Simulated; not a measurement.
**Geometry relaxation, with input and output: BSiH3O2F**

- system: BSiH3O2F, multiplicity 2
- method: r2SCAN/def2-SVP, UKS

Figures and captions count atoms from 1; the log counts them from 0 in places.

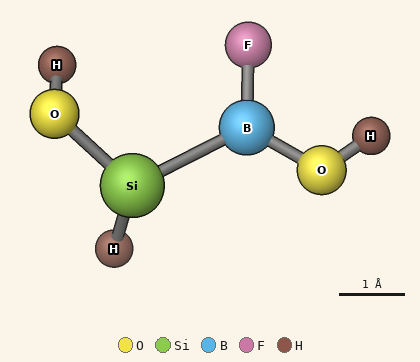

Figure 1. The structure as given in the input (ball-and-stick view, seen on its broad side).

Summary:

```json
{"quantity": "outcome", "value": "converged"}
{"quantity": "total energy", "value": "−566.075096 hartree"}
{"quantity": "basis functions", "value": "89"}
{"quantity": "largest force", "value": "0.006 eV/Å"}
{"quantity": "⟨S²⟩", "value": "0.756"}
{"quantity": "SCF solution under orbital rotations", "value": "stable"}
{"quantity": "dipole moment", "value": "2.21 D"}
{"quantity": "hardware", "value": "1 thread of Intel Xeon (Granite Rapids), 32 GiB of memory available, shared host"}
{"quantity": "wall time", "value": "66 s"}
{"quantity": "peak memory", "value": "0.23 GiB"}
```

Input file:
```yaml
crystal:
  periodic: [false, false, false]
  atoms:
    - symbol: O
      position_ang: [1.152500, 0.650100, 1.703000]
    - symbol: Si
      position_ang: [0.837600, -0.439800, 0.500200]
    - symbol: B
      position_ang: [-0.701500, 0.194000, -0.670900]
    - symbol: O
      position_ang: [-0.968000, -0.381600, -1.859000]
    - symbol: F
      position_ang: [-1.488500, 1.196900, -0.250400]
    - symbol: H
      position_ang: [0.401000, 1.098100, 2.092900]
    - symbol: H
      position_ang: [0.493300, -1.781600, 1.056300]
    - symbol: H
      position_ang: [-1.731300, -0.002600, -2.311100]
basis:
  gaussian: {orbitals: def2-SVP}
magnetization: {spin_polarized: true, initial_magnetization: 1}
hamiltonian: {xc: {name: r2SCAN}}
relax: {}
```

Command:
```bash
dft run input.yaml --threads 1 --pin off --max-ram 3480MiB --events-out events.jsonl --progress --plain --runs-dir runs
```

Output:
```
The last accepted step is kept in runs//last_step.txt (removed where the run ends without a failure and the disk answers)
Functional definition: r2SCAN
  name "r2SCAN"
  parameter k0 = 0.174
  parameter k1 = 0.065
  parameter a1 = 4.9479
  exchange = r2scan_x(k0 = k0, k1 = k1, a1 = a1)
  correlation = r2scan_c
958 factors; their error is unknown
mean field evaluation 1: about -15395.4231 eV, gradient 4.9e1 eV
mean field evaluation 2: about -15366.5854 eV, gradient 9.6e1 eV
mean field evaluation 4: about -15403.4321 eV, gradient 5.4e0 eV
mean field evaluation 8: about -15403.5409 eV, gradient 2.2e-1 eV
mean field evaluation 16: about -15403.4854 eV, gradient 2.5e-4 eV
mean field -15403.48540924 eV, -566.0676479321 hartree, gradient 4.8e-5 eV, S^2 0.755017; 0 other end points of the search recorded, 0 dependent functions left out
the calculation of the forces begins
reference -15403.48542027 eV, -566.0676483373 hartree; 24, 23 occupied and 65, 66 virtual orbitals, 958 factors
relax step   1: F+E_penalty+E_count = -15403.48540924 eV  Δ(F+E_penalty+E_count) = +0.000e0 eV  max|allowed force component| = 5.941e-1 eV/Å  Δτ_max = 0.0000 Å  (32 SCF iters, accepted)
these checks for a lower state are left out or cut short: starts, cluster_reference, orbital_swaps, neighbouring_geometries, increment
958 factors; their error is unknown
mean field -15403.53654461 eV, -566.0695271224 hartree, gradient 1.5e-5 eV, S^2 0.755301; 0 other end points of the search recorded, 0 dependent functions left out
[... from here on the field's lines of each further geometry are left out, up to the last ...]
relax step   2: F+E_penalty+E_count = -15403.53654461 eV  Δ(F+E_penalty+E_count) = -5.114e-2 eV  max|allowed force component| = 4.328e-1 eV/Å  Δτ_max = 0.1175 Å  (34 SCF iters, accepted)
relax step   3: F+E_penalty+E_count = -15403.50956143 eV  Δ(F+E_penalty+E_count) = +2.698e-2 eV  max|allowed force component| = 1.863e0 eV/Å  Δτ_max = 0.1962 Å  (39 SCF iters, rejected (line search))
relax step   4: F+E_penalty+E_count = -15403.57911644 eV  Δ(F+E_penalty+E_count) = -4.257e-2 eV  max|allowed force component| = 3.018e-1 eV/Å  Δτ_max = 0.0981 Å  (34 SCF iters, accepted)
relax step   5: F+E_penalty+E_count = -15403.60984072 eV  Δ(F+E_penalty+E_count) = -3.072e-2 eV  max|allowed force component| = 7.041e-1 eV/Å  Δτ_max = 0.0976 Å  (35 SCF iters, accepted)
relax step   6: F+E_penalty+E_count = -15403.64988313 eV  Δ(F+E_penalty+E_count) = -4.004e-2 eV  max|allowed force component| = 4.569e-1 eV/Å  Δτ_max = 0.1500 Å  (40 SCF iters, accepted)
relax step   7: F+E_penalty+E_count = -15403.66166686 eV  Δ(F+E_penalty+E_count) = -1.178e-2 eV  max|allowed force component| = 7.372e-1 eV/Å  Δτ_max = 0.2000 Å  (39 SCF iters, accepted)
relax step   8: F+E_penalty+E_count = -15403.68191383 eV  Δ(F+E_penalty+E_count) = -2.025e-2 eV  max|allowed force component| = 2.176e-1 eV/Å  Δτ_max = 0.0729 Å  (34 SCF iters, accepted)
relax step   9: F+E_penalty+E_count = -15403.68050364 eV  Δ(F+E_penalty+E_count) = +1.410e-3 eV  max|allowed force component| = 4.286e-1 eV/Å  Δτ_max = 0.0868 Å  (34 SCF iters, rejected (line search))
relax step  10: F+E_penalty+E_count = -15403.68686568 eV  Δ(F+E_penalty+E_count) = -4.952e-3 eV  max|allowed force component| = 1.010e-1 eV/Å  Δτ_max = 0.0424 Å  (34 SCF iters, accepted)
relax step  11: F+E_penalty+E_count = -15403.68749666 eV  Δ(F+E_penalty+E_count) = -6.310e-4 eV  max|allowed force component| = 8.714e-2 eV/Å  Δτ_max = 0.0258 Å  (35 SCF iters, accepted)
relax step  12: F+E_penalty+E_count = -15403.68790237 eV  Δ(F+E_penalty+E_count) = -4.057e-4 eV  max|allowed force component| = 3.819e-2 eV/Å  Δτ_max = 0.0218 Å  (35 SCF iters, accepted)
relax step  13: F+E_penalty+E_count = -15403.68803758 eV  Δ(F+E_penalty+E_count) = -1.352e-4 eV  max|allowed force component| = 1.784e-2 eV/Å  Δτ_max = 0.0071 Å  (36 SCF iters, accepted)
the calculation of the forces begins
reference -15403.68807351 eV, -566.0750957066 hartree; 24, 23 occupied and 65, 66 virtual orbitals, 958 factors
relax step  14: F+E_penalty+E_count = -15403.68806263 eV  Δ(F+E_penalty+E_count) = -2.505e-5 eV  max|allowed force component| = 4.924e-3 eV/Å  Δτ_max = 0.0056 Å  (28 SCF iters, accepted)
958 factors; their error is unknown
mean field evaluation 128: about -15403.6881 eV, gradient 8.6e-4 eV
```

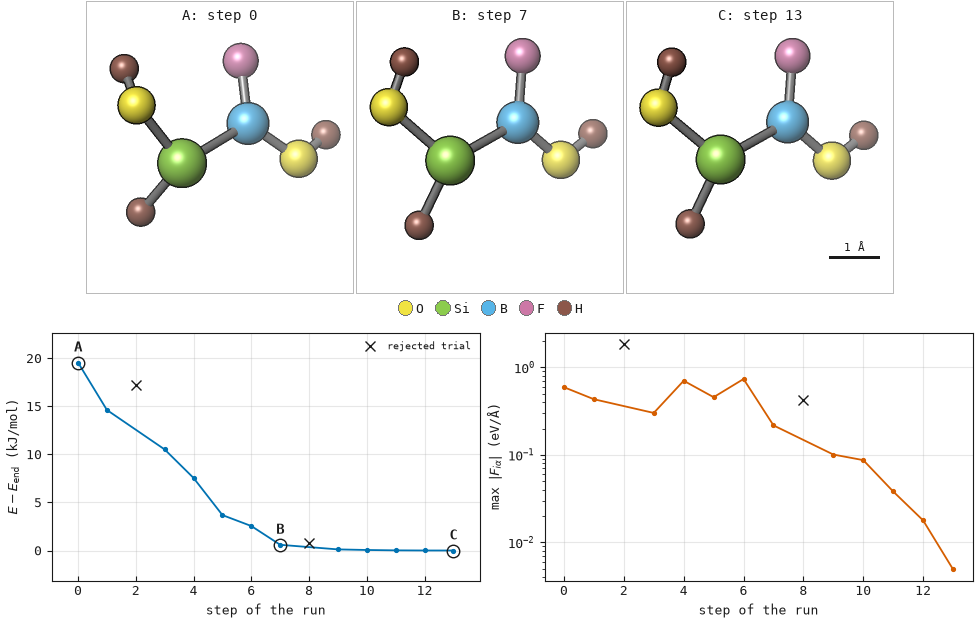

Figure 2. Frames of the relaxation (ball-and-stick view, seen at a tilt) above the curves, on which the letters mark them (the first geometry is step 0 here and step 1 in the log).

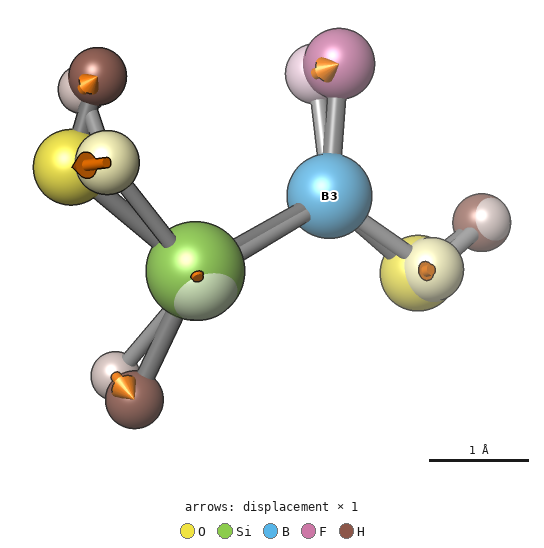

Figure 3. Start (faint) and end (solid) with the displacements as orange arrows, at true length (ball-and-stick view, seen at a tilt). The two geometries are laid on each other by the best rigid fit. After 13 geometry steps the energy has fallen by 19.6 kJ/mol. Largest force component: 0.59 eV/Å at the start, 0.0049 eV/Å at the end. The line search rejected the trial steps at points 2, 8 (counted from 0) and went back. The atom that moves furthest after the best rigid fit is O1 (0.57 Å). Largest moves by element: O 0.57 Å, H 0.43 Å, F 0.36 Å, Si 0.11 Å, B 0.04 Å. Among the contacts that change: Si2–B3 2.035 → 2.004 Å, O1–Si2 1.653 → 1.678 Å, O1–H6 0.958 → 0.966 Å, B3–F5 1.342 → 1.350 Å. Among the angles that change: B3–Si2–H7 108.7° → 117.8°, O1–Si2–H7 111.4° → 106.7°, Si2–O1–H6 117.1° → 114.2°. (Atoms are counted from 1 in the order of the input.)

```
mean field -15403.68806263 eV, -566.0750953068 hartree, gradient 2.2e-5 eV, S^2 0.756453; 1 other end points of the search recorded, 0 dependent functions left out
the calculation of the forces begins
reference -15403.68807351 eV, -566.0750957066 hartree; 24, 23 occupied and 65, 66 virtual orbitals, 958 factors
Total energy: -15403.68807351 eV, -566.0750957066 hartree
Atom 0 at     0.771660     0.384231     2.027143 Å, force     0.001044    -0.003498     0.000063 eV/Å
Atom 1 at     0.745095    -0.400666     0.543709 Å, force    -0.000578     0.004924     0.004079 eV/Å
Atom 2 at    -0.737807     0.210645    -0.657948 Å, force    -0.001524     0.003036    -0.000725 eV/Å
Atom 3 at    -1.117235    -0.505351    -1.740390 Å, force     0.000919    -0.002763    -0.000040 eV/Å
Atom 4 at    -1.286311     1.426450    -0.450157 Å, force     0.000660    -0.002804    -0.001838 eV/Å
Atom 5 at     0.553760     1.324101     1.982139 Å, force    -0.000042     0.001183    -0.001568 eV/Å
Atom 6 at     0.850815    -1.859085     0.829938 Å, force     0.000443    -0.002375    -0.000692 eV/Å
Atom 7 at    -1.784878    -0.046825    -2.273435 Å, force    -0.000921     0.002297     0.000720 eV/Å
Dipole moment:    -0.240291     0.256617    -0.298232 e Å
```

Trajectory as extended XYZ (Å, eV, eV/Å), 14 frames, from step=1 to step=14:
```
8
Properties=species:S:1:pos:R:3:forces:R:3 step=1 energy=-15403.48541
O     1.1525    0.6501    1.7030    0.4334   0.1914   0.3976
Si    0.8376   -0.4398    0.5002   -0.4234  -0.1718  -0.5941
B    -0.7015    0.1940   -0.6709    0.1947  -0.1895   0.0990
O    -0.9680   -0.3816   -1.8590    0.2288  -0.2142  -0.0631
F    -1.4885    1.1969   -0.2504   -0.0686   0.2732   0.0657
H     0.4010    1.0981    2.0929   -0.2835   0.2719   0.1234
H     0.4933   -1.7816    1.0563    0.1341  -0.2748   0.0362
H    -1.7313   -0.0026   -2.3111   -0.2155   0.1138  -0.0646
8
Properties=species:S:1:pos:R:3:forces:R:3 step=2 energy=-15403.53655
O     1.1246    0.6270    1.7401   -0.1165   0.2209   0.4328
Si    0.8045   -0.4517    0.5151   -0.2756  -0.2579  -0.3241
B    -0.7217    0.1837   -0.6593    0.0976   0.0669   0.0842
O    -0.9911   -0.3941   -1.8479    0.0044  -0.1545  -0.0097
F    -1.4457    1.2588   -0.2817    0.0406   0.0151  -0.0013
H     0.3798    1.1525    2.0683    0.1520  -0.0232  -0.1320
H     0.5866   -1.8502    1.0363    0.1227   0.0784  -0.0613
H    -1.7419    0.0076   -2.3100   -0.0252   0.0542   0.0113
8
Properties=species:S:1:pos:R:3:forces:R:3 step=3 energy=-15403.50956 accepted=F
O     1.0324    0.5430    1.8570   -1.8634   1.5314   0.2846
Si    0.7822   -0.4651    0.5315   -0.0196  -0.3431   0.1245
B    -0.7125    0.1932   -0.6446   -0.2758   0.3007   0.0583
O    -1.0494   -0.4418   -1.7928   -0.2017   0.2257   0.0738
F    -1.3412    1.3653   -0.3249    0.3237  -0.5114  -0.1678
H     0.3185    1.2727    1.9631    1.7859  -1.7508  -0.3641
H     0.7324   -1.9445    0.9449    0.0436   0.6574  -0.1434
H    -1.7673    0.0107   -2.2732    0.2074  -0.1099   0.1342
8
Properties=species:S:1:pos:R:3:forces:R:3 step=4 energy=-15403.57912
O     1.0668    0.5795    1.8035   -0.2730   0.1886   0.3018
Si    0.8068   -0.4487    0.5119   -0.2085  -0.1666  -0.0839
B    -0.7195    0.1849   -0.6478    0.1195   0.0447   0.0149
O    -1.0347   -0.4334   -1.8057   -0.0645  -0.0368  -0.0184
F    -1.3752    1.3161   -0.3122    0.0148   0.0189  -0.0007
H     0.3432    1.1928    2.0145    0.2767  -0.1244  -0.1670
H     0.6564   -1.8713    0.9842    0.1268   0.0940  -0.0786
H    -1.7487    0.0135   -2.2874    0.0081  -0.0184   0.0318
8
Properties=species:S:1:pos:R:3:forces:R:3 step=5 energy=-15403.60984
O     1.0145    0.5278    1.8677   -0.7041   0.5203   0.1724
Si    0.7880   -0.4516    0.5237   -0.0039  -0.0532  -0.0170
B    -0.7099    0.1974   -0.6514   -0.0755  -0.1136   0.0985
O    -1.0542   -0.4480   -1.7883   -0.0166   0.0826  -0.0024
F    -1.3511    1.3409   -0.3257    0.0768   0.0402  -0.0536
H     0.3529    1.2492    1.9629    0.6370  -0.5598  -0.1602
H     0.7135   -1.8926    0.9462    0.0663   0.1276  -0.0696
H    -1.7586    0.0105   -2.2741    0.0201  -0.0441   0.0319
8
Properties=species:S:1:pos:R:3:forces:R:3 step=6 energy=-15403.64988
O     0.9012    0.4726    1.9331   -0.2950   0.1850   0.1131
Si    0.7800   -0.4403    0.5266   -0.0408   0.2618   0.0538
B    -0.7001    0.2069   -0.6582   -0.0790  -0.0344   0.0048
O    -1.1046   -0.4868   -1.7473   -0.0061   0.0507   0.0532
F    -1.2485    1.4172   -0.4042    0.0449  -0.0651  -0.0458
H     0.3682    1.2879    1.9930    0.3235  -0.4569  -0.2231
H     0.7978   -1.8957    0.8633    0.0391   0.0481   0.0475
H    -1.7989   -0.0283   -2.2452    0.0134   0.0108  -0.0035
8
Properties=species:S:1:pos:R:3:forces:R:3 step=7 energy=-15403.66167
O     0.7628    0.3754    2.0398   -0.1180   0.2255  -0.0775
Si    0.7726   -0.3757    0.5437    0.1656  -0.7372  -0.0642
B    -0.7066    0.1991   -0.6617   -0.0095   0.2127  -0.0740
O    -1.1669   -0.5193   -1.7096    0.0148  -0.0299   0.0786
F    -1.1540    1.4612   -0.4785   -0.1647   0.0469  -0.0254
H     0.4279    1.2765    1.9380    0.0287   0.1373   0.2232
H     0.8897   -1.8454    0.8172    0.0520   0.1307  -0.0550
H    -1.8304   -0.0382   -2.2279    0.0311   0.0140  -0.0057
8
Properties=species:S:1:pos:R:3:forces:R:3 step=8 energy=-15403.68191
O     0.7453    0.3856    2.0205   -0.0599   0.2176  -0.0880
Si    0.7585   -0.4209    0.5458    0.0463   0.0159   0.0059
B    -0.7106    0.2114   -0.6614   -0.1559   0.0494   0.1050
O    -1.1526   -0.5063   -1.7172    0.0453   0.0353  -0.0543
F    -1.2195    1.4499   -0.4486    0.1093  -0.1532  -0.0418
H     0.4732    1.3132    1.9273    0.0714  -0.2069   0.0808
H     0.9067   -1.8766    0.8414   -0.0548   0.0533  -0.0199
H    -1.8058   -0.0230   -2.2467   -0.0017  -0.0116   0.0122
8
Properties=species:S:1:pos:R:3:forces:R:3 step=9 energy=-15403.68050 accepted=F
O     0.7485    0.3891    2.0129    0.0488   0.1100   0.0778
Si    0.7786   -0.4027    0.5356   -0.0891  -0.0448   0.0223
B    -0.7198    0.1955   -0.6476   -0.1273  -0.0836  -0.4286
O    -1.1102   -0.5018   -1.7463    0.1075   0.0663   0.2183
F    -1.2882    1.3989   -0.4342    0.0038   0.1040   0.1195
H     0.5405    1.3318    1.9517    0.0101  -0.0696   0.0081
H     0.8304   -1.8597    0.8364    0.0597  -0.0480   0.0078
H    -1.7847   -0.0177   -2.2475   -0.0135  -0.0344  -0.0252
8
Properties=species:S:1:pos:R:3:forces:R:3 step=10 energy=-15403.68687
O     0.7768    0.3960    2.0154    0.0102  -0.1010  -0.0240
Si    0.7521   -0.4156    0.5450   -0.0120   0.0400   0.0078
B    -0.7317    0.2011   -0.6530    0.0085  -0.0002  -0.0605
O    -1.1292   -0.5022   -1.7387    0.0046   0.0274   0.0612
F    -1.2559    1.4289   -0.4432    0.0025  -0.0293   0.0169
H     0.5024    1.3187    1.9526   -0.0068   0.0734   0.0037
H     0.8720   -1.8705    0.8432   -0.0088   0.0024   0.0085
H    -1.7915   -0.0229   -2.2603    0.0018  -0.0127  -0.0135
8
Properties=species:S:1:pos:R:3:forces:R:3 step=11 energy=-15403.68750
O     0.7745    0.3899    2.0195   -0.0326   0.0871  -0.0247
Si    0.7551   -0.4066    0.5412    0.0014  -0.0044   0.0254
B    -0.7284    0.2043   -0.6581   -0.0311  -0.0151  -0.0435
O    -1.1203   -0.5033   -1.7432    0.0177   0.0412   0.0519
F    -1.2724    1.4209   -0.4403    0.0007   0.0035  -0.0011
H     0.5246    1.3233    1.9648    0.0334  -0.0870   0.0093
H     0.8525   -1.8631    0.8391    0.0107  -0.0104  -0.0044
H    -1.7905   -0.0320   -2.2620   -0.0002  -0.0150  -0.0129
8
Properties=species:S:1:pos:R:3:forces:R:3 step=12 energy=-15403.68790
O     0.7698    0.3850    2.0265   -0.0027  -0.0044  -0.0128
Si    0.7492   -0.4015    0.5434    0.0105  -0.0080   0.0095
B    -0.7320    0.2093   -0.6592   -0.0353   0.0045  -0.0180
O    -1.1217   -0.5042   -1.7394    0.0307  -0.0382   0.0020
F    -1.2760    1.4264   -0.4499   -0.0035   0.0296   0.0125
H     0.5422    1.3224    1.9778    0.0017   0.0075   0.0043
H     0.8542   -1.8594    0.8313    0.0031  -0.0063  -0.0009
H    -1.7905   -0.0445   -2.2695   -0.0045   0.0153   0.0034
8
Properties=species:S:1:pos:R:3:forces:R:3 step=13 energy=-15403.68804
O     0.7702    0.3847    2.0265   -0.0011   0.0083  -0.0050
Si    0.7465   -0.4017    0.5435    0.0004   0.0066   0.0091
B    -0.7362    0.2098   -0.6577   -0.0055   0.0124  -0.0061
O    -1.1189   -0.5048   -1.7397    0.0054  -0.0178  -0.0027
F    -1.2816    1.4270   -0.4495   -0.0015   0.0006   0.0025
H     0.5488    1.3240    1.9795    0.0037  -0.0132   0.0000
H     0.8530   -1.8598    0.8303    0.0008  -0.0045   0.0010
H    -1.7867   -0.0457   -2.2720   -0.0023   0.0075   0.0012
8
Properties=species:S:1:pos:R:3:forces:R:3 step=14 energy=-15403.68806
O     0.7717    0.3842    2.0271    0.0010  -0.0035   0.0001
Si    0.7451   -0.4007    0.5437   -0.0006   0.0049   0.0041
B    -0.7378    0.2106   -0.6579   -0.0015   0.0030  -0.0007
O    -1.1172   -0.5054   -1.7404    0.0009  -0.0028   0.0000
F    -1.2863    1.4264   -0.4502    0.0007  -0.0028  -0.0018
H     0.5538    1.3241    1.9821    0.0000   0.0012  -0.0016
H     0.8508   -1.8591    0.8299    0.0004  -0.0024  -0.0007
H    -1.7849   -0.0468   -2.2734   -0.0009   0.0023   0.0007
```

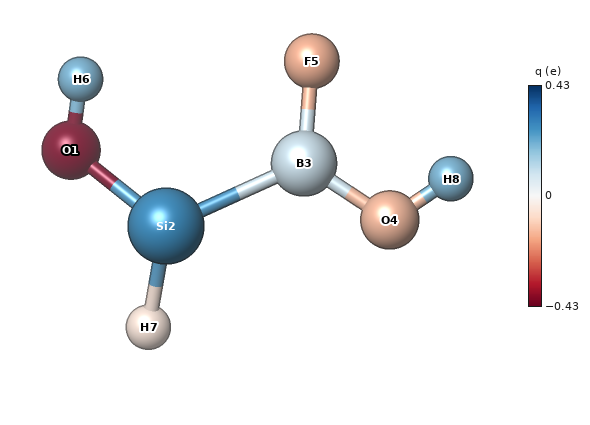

Figure 4. Mulliken charges, as the colour of each atom (ball-and-stick view, seen on its broad side; atoms are numbered from 1 in the order of the input). By element: O −0.41 to −0.14, Si +0.26, B +0.09, F −0.15 and H −0.06 to +0.21 e.
